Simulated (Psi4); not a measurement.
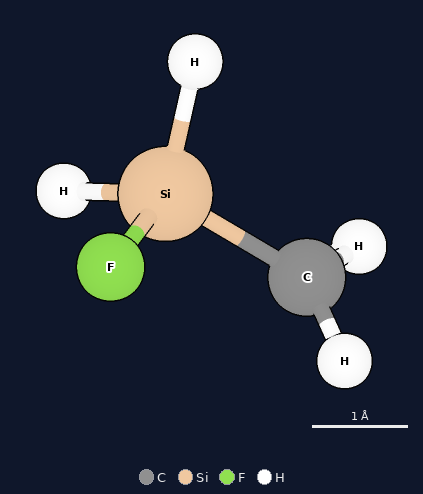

Figure 1. The structure (ball-and-stick view, seen at a tilt). Bond lengths as drawn: C–H 1.09 Å, C–Si 1.83 Å, F–Si 1.60 Å and H–Si 1.49 Å.

Single-point calculation, with input and output: CH4FSi

- system: CH4FSi, multiplicity 2, SMILES [CH2][SiH2]F
- method: MP2/def2-TZVP, UHF (Psi4 1.11)

The geometry comes from this level: PBE0-D4/def2-TZVP.

## Input (ch4fsi.dat)
```
memory 1600 mb

molecule {
  0 2
  C     -0.871900     0.281100    -0.615800
  Si     0.588600    -0.157300     0.392500
  F      0.652600    -1.749500     0.550500
  H     -1.536000    -0.466000    -1.038500
  H     -1.136000     1.310700    -0.837900
  H      0.509900     0.430600     1.755300
  H      1.854000     0.282500    -0.251700
  symmetry c1
}

set globals {
  basis           def2-TZVP
  reference       uhf
  num_frozen_docc 7
}

result, w = energy("mp2", return_wfn=True)
print_variables()
```

Hardware: 1 thread of Intel Xeon @ 2.50GHz (Skylake/Cascade Lake), 176 GiB of memory available, shared host.

Launched with:
```bash
psi4 -n 1 ch4fsi.dat ch4fsi.out
```

## Log
```
Psi4 1.11 release

    SCF Algorithm Type (re)set to DF.

   => Loading Basis Set <=

    Name: DEF2-TZVP
    Role: ORBITAL
    Keyword: BASIS

         ---------------------------------------------------------
                                   SCF
                              UHF Reference
                        1 Threads,   1525 MiB Core
         ---------------------------------------------------------

  ==> Geometry <==

    Molecular point group: c1
    Full point group: C1

    Geometry (in Angstrom), charge = 0, multiplicity = 2:

       Center              X                  Y                   Z               Mass
    ------------   -----------------  -----------------  -----------------  -----------------
         C           -1.159048606738     0.800018201656    -0.832828707481    12.000000000000
         SI           0.301451393262     0.361618201656     0.175471292519    27.976926534650
         F            0.365451393262    -1.230581798344     0.333471292519    18.998403162730
         H           -1.823148606738     0.052918201656    -1.255528707481     1.007825032230
         H           -1.423148606738     1.829618201656    -1.054928707481     1.007825032230
         H            0.222751393262     0.949518201656     1.538271292519     1.007825032230
         H            1.566851393262     0.801418201656    -0.468728707481     1.007825032230

  Running in c1 symmetry.

  Rotational constants: A =      0.71334  B =      0.24051  C =      0.19196 [cm^-1]
  Rotational constants: A =  21385.41279  B =   7210.30811  C =   5754.82592 [MHz]
  Nuclear repulsion =  107.849747886844682

  Charge       = 0
  Multiplicity = 2
  Electrons    = 33
  Nalpha       = 17
  Nbeta        = 16

  ==> Algorithm <==

  SCF Algorithm Type is DF.
  DIIS enabled.
  MOM disabled.
  Fractional occupation disabled.
  Guess Type is SAD.
  Energy threshold   = 1.00e-08
  Density threshold  = 1.00e-08
  Integral threshold = 1.00e-12

  ==> Primary Basis <==

  Basis Set: DEF2-TZVP
    Blend: DEF2-TZVP
    Number of shells: 51
    Number of basis functions: 123
    Number of Cartesian functions: 138
    Spherical Harmonics?: true
    Max angular momentum: 3

   => Loading Basis Set <=

    Name: (DEF2-TZVP AUX)
    Role: JKFIT
    Keyword: DF_BASIS_SCF

  ==> Integral Setup <==

  DFHelper Memory: AOs need 0.043 GiB; user supplied 1.118 GiB.
  SCF_SUBTYPE=INCORE selected. In-core MEM_DF algorithm will be used.
  Using in-core AOs.

  ==> MemDFJK: Density-Fitted J/K Matrices <==

    J tasked:                   Yes
    K tasked:                   Yes
    wK tasked:                   No
    Memory [MiB]:              1144
    Algorithm:                 Core
    Schwarz Cutoff:           1E-12
    Mask sparsity (%):       1.0972
    Fitting Condition:        1E-10

   => Auxiliary Basis Set <=

  Basis Set: (DEF2-TZVP AUX)
    Blend: DEF2-UNIVERSAL-JKFIT
    Number of shells: 112
    Number of basis functions: 352
    Number of Cartesian functions: 417
    Spherical Harmonics?: true
    Max angular momentum: 4

  Minimum eigenvalue in the overlap matrix is 1.6960930322E-03.
  Reciprocal condition number of the overlap matrix is 2.7761323374E-04.
    Using symmetric orthogonalization.

  ==> Pre-Iterations <==

  SCF Guess: Superposition of Atomic Densities via on-the-fly atomic UHF (no occupation information).

   -------------------------
    Irrep   Nso     Nmo
   -------------------------
     A        123     123
   -------------------------
    Total     123     123
   -------------------------

  ==> Iterations <==

                           Total Energy        Delta E     RMS |[F,P]|

   @DF-UHF iter SAD:  -427.70433725228310   -4.27704e+02   0.00000e+00
   @DF-UHF iter   1:  -428.54905258475810   -8.44715e-01   3.50679e-03 DIIS/ADIIS
   @DF-UHF iter   2:  -428.64156091233957   -9.25083e-02   1.92544e-03 DIIS/ADIIS
   @DF-UHF iter   3:  -428.66377772164020   -2.22168e-02   4.14878e-04 DIIS/ADIIS
   @DF-UHF iter   4:  -428.66708752542951   -3.30980e-03   1.67013e-04 DIIS/ADIIS
   @DF-UHF iter   5:  -428.66758252401246   -4.94999e-04   6.14220e-05 DIIS
   @DF-UHF iter   6:  -428.66768686551018   -1.04341e-04   2.91065e-05 DIIS
   @DF-UHF iter   7:  -428.66771445862298   -2.75931e-05   1.09109e-05 DIIS
   @DF-UHF iter   8:  -428.66771842972179   -3.97110e-06   3.20606e-06 DIIS
   @DF-UHF iter   9:  -428.66771870039690   -2.70675e-07   1.11207e-06 DIIS
   @DF-UHF iter  10:  -428.66771873653431   -3.61374e-08   3.10518e-07 DIIS
   @DF-UHF iter  11:  -428.66771873918901   -2.65470e-09   8.64072e-08 DIIS
   @DF-UHF iter  12:  -428.66771873937546   -1.86446e-10   3.08433e-08 DIIS
   @DF-UHF iter  13:  -428.66771873940399   -2.85354e-11   1.25912e-08 DIIS
   @DF-UHF iter  14:  -428.66771873940883   -4.83169e-12   3.87360e-09 DIIS
  Energy and wave function converged.

  ==> Post-Iterations <==

   @Spin Contamination Metric:   1.074029307E-02
   @S^2 Expected:                7.500000000E-01
   @S^2 Observed:                7.607402931E-01
   @S   Expected:                5.000000000E-01
   @S   Observed:                5.000000000E-01

    Orbital Energies [Eh]
    ---------------------

    Alpha Occupied:

       1A    -68.807272     2A    -26.278648     3A    -11.244331
       4A     -6.152174     5A     -4.260047     6A     -4.258746
       7A     -4.258310     8A     -1.579458     9A     -0.963774
      10A     -0.756875    11A     -0.664236    12A     -0.663173
      13A     -0.629990    14A     -0.587604    15A     -0.501744
      16A     -0.499730    17A     -0.395676

    Alpha Virtual:

      18A      0.121827    19A      0.145065    20A      0.186173
      21A      0.192957    22A      0.211396    23A      0.217889
      24A      0.274601    25A      0.304689    26A      0.329115
      27A      0.347271    28A      0.364877    29A      0.391840
      30A      0.404000    31A      0.409305    32A      0.455815
      33A      0.464224    34A      0.538170    35A      0.550003
      36A      0.636461    37A      0.656429    38A      0.666139
      39A      0.726187    40A      0.743371    41A      0.830102
      42A      0.866799    43A      0.867265    44A      0.890860
      45A      0.984791    46A      1.049102    47A      1.118134
      48A      1.121855    49A      1.170963    50A      1.183208
      51A      1.232204    52A      1.259554    53A      1.262465
      54A      1.296729    55A      1.349444    56A      1.399788
      57A      1.408666    58A      1.485934    59A      1.508663
      60A      1.516099    61A      1.581816    62A      1.587918
      63A      1.717739    64A      1.726627    65A      1.852674
      66A      1.862912    67A      1.872909    68A      2.054220
      69A      2.079337    70A      2.119505    71A      2.166193
      72A      2.180075    73A      2.209607    74A      2.252465
      75A      2.342692    76A      2.417266    77A      2.442983
      78A      2.501094    79A      2.616570    80A      2.629312
      81A      2.706989    82A      2.771727    83A      2.837351
      84A      2.845921    85A      2.909490    86A      2.931395
      87A      3.019788    88A      3.048087    89A      3.101798
      90A      3.257326    91A      3.352104    92A      3.422319
      93A      3.425179    94A      3.536342    95A      3.604976
      96A      3.643135    97A      3.685835    98A      3.789503
      99A      3.801422   100A      3.819353   101A      3.880456
     102A      4.174512   103A      4.501588   104A      4.511435
     105A      4.706400   106A      6.701340   107A      6.844150
     108A      6.965858   109A      7.407793   110A      7.408625
     111A      7.423791   112A      7.431450   113A      7.460931
     114A      7.488641   115A      7.707380   116A      8.947746
     117A      8.959876   118A      9.196236   119A      9.223110
     120A      9.388122   121A     12.012122   122A     23.031912
     123A     58.739425

    Beta Occupied:

       1A    -68.808036     2A    -26.278891     3A    -11.223038
       4A     -6.153202     5A     -4.260732     6A     -4.259904
       7A     -4.259469     8A     -1.580057     9A     -0.879532
      10A     -0.752409    11A     -0.663955    12A     -0.662450
      13A     -0.624068    14A     -0.575021    15A     -0.480755
      16A     -0.478685

    Beta Virtual:

      17A      0.069856    18A      0.122668    19A      0.149535
      20A      0.191488    21A      0.196787    22A      0.214204
      23A      0.239960    24A      0.278938    25A      0.308130
      26A      0.335937    27A      0.373597    28A      0.389466
      29A      0.399396    30A      0.409231    31A      0.443918
      32A      0.464587    33A      0.509447    34A      0.543470
      35A      0.560134    36A      0.655147    37A      0.675085
      38A      0.678475    39A      0.732613    40A      0.752325
      41A      0.833027    42A      0.868140    43A      0.870132
      44A      0.927734    45A      1.026141    46A      1.052934
      47A      1.121792    48A      1.151752    49A      1.173633
      50A      1.189038    51A      1.237343    52A      1.259709
      53A      1.269627    54A      1.298768    55A      1.352945
      56A      1.402650    57A      1.418140    58A      1.493465
      59A      1.519921    60A      1.541995    61A      1.584648
      62A      1.594531    63A      1.725932    64A      1.739937
      65A      1.858490    66A      1.880265    67A      1.928435
      68A      2.061262    69A      2.097605    70A      2.122574
      71A      2.170828    72A      2.184175    73A      2.212372
      74A      2.257285    75A      2.349381    76A      2.424964
      77A      2.444774    78A      2.509226    79A      2.619797
      80A      2.632302    81A      2.717868    82A      2.781159
      83A      2.838995    84A      2.848956    85A      2.912992
      86A      2.942778    87A      3.022598    88A      3.062962
      89A      3.110456    90A      3.301574    91A      3.401080
      92A      3.457011    93A      3.459296    94A      3.563948
      95A      3.648568    96A      3.660624    97A      3.696451
      98A      3.794905    99A      3.802054   100A      3.826116
     101A      3.897459   102A      4.174744   103A      4.503207
     104A      4.520652   105A      4.718705   106A      6.701063
     107A      6.843859   108A      6.965377   109A      7.407660
     110A      7.408499   111A      7.423684   112A      7.431310
     113A      7.460817   114A      7.488458   115A      7.707172
     116A      8.947429   117A      8.959540   118A      9.195996
     119A      9.222726   120A      9.387822   121A     12.011510
     122A     23.046517   123A     58.739289

    Final Occupation by Irrep:
              A
    DOCC [    16 ]
    SOCC [     1 ]
    NA   [    17 ]
    NB   [    16 ]

  @DF-UHF Final Energy:  -428.66771873940883

   => Energetics <=

    Nuclear Repulsion Energy =            107.8497478868446819
    One-Electron Energy =                -808.5929411596325735
    Two-Electron Energy =                 272.0754745333791220
    Total Energy =                       -428.6677187394088264

  UHF NO Occupations:
  HONO-2 :   15  A 1.9992157
  HONO-1 :   16  A 1.9963357
  HONO-0 :   17  A 1.0000000
  LUNO+0 :   18  A 0.0036643
  LUNO+1 :   19  A 0.0007843
  LUNO+2 :   20  A 0.0006285
  LUNO+3 :   21  A 0.0002693

Computation Completed

Properties will be evaluated at   0.000000,   0.000000,   0.000000 [a0]

Properties computed using the SCF density matrix

 Multipole Moments:

 ------------------------------------------------------------------------------------
     Multipole            Electronic (a.u.)      Nuclear  (a.u.)        Total (a.u.)
 ------------------------------------------------------------------------------------

 L = 1.  Multiply by 2.5417464519 to convert [e a0] to [Debye]
 Dipole X            :          1.4173195           -1.7037847           -0.2864652
 Dipole Y            :         -3.9615409            4.5750282            0.6134873
 Dipole Z            :          1.2374437           -1.4740759           -0.2366321
 Magnitude           :                                                    0.7172334

 ------------------------------------------------------------------------------------

	total time  =          3 seconds =       0.05 minutes

  //>>>>>>>>>>>>>>>>>>>>>>>>>>>>>>>>>>>//
  //               DFMP2               //
  //<<<<<<<<<<<<<<<<<<<<<<<<<<<<<<<<<<<//

   => Loading Basis Set <=

    Name: (DEF2-TZVP AUX)
    Role: RIFIT
    Keyword: DF_BASIS_MP2

	 --------------------------------------------------------
	                          DF-MP2
	      2nd-Order Density-Fitted Moller-Plesset Theory
	              UMP2 Wavefunction,   1 Threads

	 --------------------------------------------------------

	 --------------------------------------------------------
	                 NBF =   123, NAUX =   325
	 --------------------------------------------------------
	   CLASS    FOCC     OCC    AOCC    AVIR     VIR    FVIR
	   ALPHA       7      17      10     106     106       0
	    BETA       7      16       9     107     107       0
	 --------------------------------------------------------

	-----------------------------------------------------------
	 ==================> DF-MP2 Energies <====================
	-----------------------------------------------------------
	 Reference Energy          =    -428.6677187394088264 [Eh]
	 Singles Energy            =      -0.0000000000000000 [Eh]
	 Same-Spin Energy          =      -0.1152007918412380 [Eh]
	 Opposite-Spin Energy      =      -0.3878108364722251 [Eh]
	 Correlation Energy        =      -0.5030116283134630 [Eh]
	 Total Energy              =    -429.1707303677222853 [Eh]
	-----------------------------------------------------------
	 ================> DF-SCS-MP2 Energies <==================
	-----------------------------------------------------------
	 SCS Same-Spin Scale       =       0.3333333333333333 [-]
	 SCS Opposite-Spin Scale   =       1.2000000000000000 [-]
	 SCS Same-Spin Energy      =      -0.0384002639470793 [Eh]
	 SCS Opposite-Spin Energy  =      -0.4653730037666701 [Eh]
	 SCS Correlation Energy    =      -0.5037732677137494 [Eh]
	 SCS Total Energy          =    -429.1714920071225947 [Eh]
	-----------------------------------------------------------

	total time  =          1 seconds =       0.02 minutes

  Variable Map:
  ----------------------------------------------------------------------------
  "CURRENT CORRELATION ENERGY"           =>      -0.503011628313
  "CURRENT ENERGY"                       =>    -429.170730367722
  "CURRENT REFERENCE ENERGY"             =>    -428.667718739409
  "CUSTOM SCS-MP2 CORRELATION ENERGY"    =>      -0.503773267714
  "CUSTOM SCS-MP2 TOTAL ENERGY"          =>    -429.171492007123
  "DD SOLVATION ENERGY"                  =>       0.000000000000
  "HF KINETIC ENERGY"                    =>     428.567911430832
  "HF POTENTIAL ENERGY"                  =>    -857.235630170241
  "HF TOTAL ENERGY"                      =>    -428.667718739409
  "HF VIRIAL RATIO"                      =>       2.000232885631
  "MP2 CORRELATION ENERGY"               =>      -0.503011628313
  "MP2 DOUBLES ENERGY"                   =>      -0.503011628313
  "MP2 OPPOSITE-SPIN CORRELATION ENERGY" =>      -0.387810836472
  "MP2 SAME-SPIN CORRELATION ENERGY"     =>      -0.115200791841
  "MP2 SINGLES ENERGY"                   =>      -0.000000000000
  "MP2 TOTAL ENERGY"                     =>    -429.170730367722
  "NUCLEAR REPULSION ENERGY"             =>     107.849747886845
  "ONE-ELECTRON ENERGY"                  =>    -808.592941159633
  "PCM POLARIZATION ENERGY"              =>       0.000000000000
  "PE ENERGY"                            =>       0.000000000000
  "SCF ITERATION ENERGY"                 =>    -428.667718739409
  "SCF ITERATIONS"                       =>      14.000000000000
  "SCF TOTAL ENERGY"                     =>    -428.667718739409
  "SCS-MP2 CORRELATION ENERGY"           =>      -0.503773267714
  "SCS-MP2 TOTAL ENERGY"                 =>    -429.171492007123
  "TWO-ELECTRON ENERGY"                  =>     272.075474533379

  Array Variable Map:
  ----------------------------------------------------------------------------
  "CURRENT DIPOLE"                       =>      -0.286465216802 ... -0.236632145695 1 by 3
  "SCF DIPOLE"                           =>      -0.286465216802 ... -0.236632145695 1 by 3
  "SCF TOTAL ENERGIES"                   =>    -427.704337252283 ... -428.667718739409 1 by 15

    Psi4 run time: 0:00:04.34
```

## Results in brief

| quantity | value |
| --- | --- |
| outcome | converged |
| total energy | −429.170730 hartree |
| SCF energy | −428.667719 hartree |
| MP2 energy | −429.170730 hartree |
| correlation energy | −0.503012 hartree |
| basis functions | 123 |
| ⟨S²⟩ | 0.761 |
| wall time | 6 s |
| peak memory | 0.24 GiB |
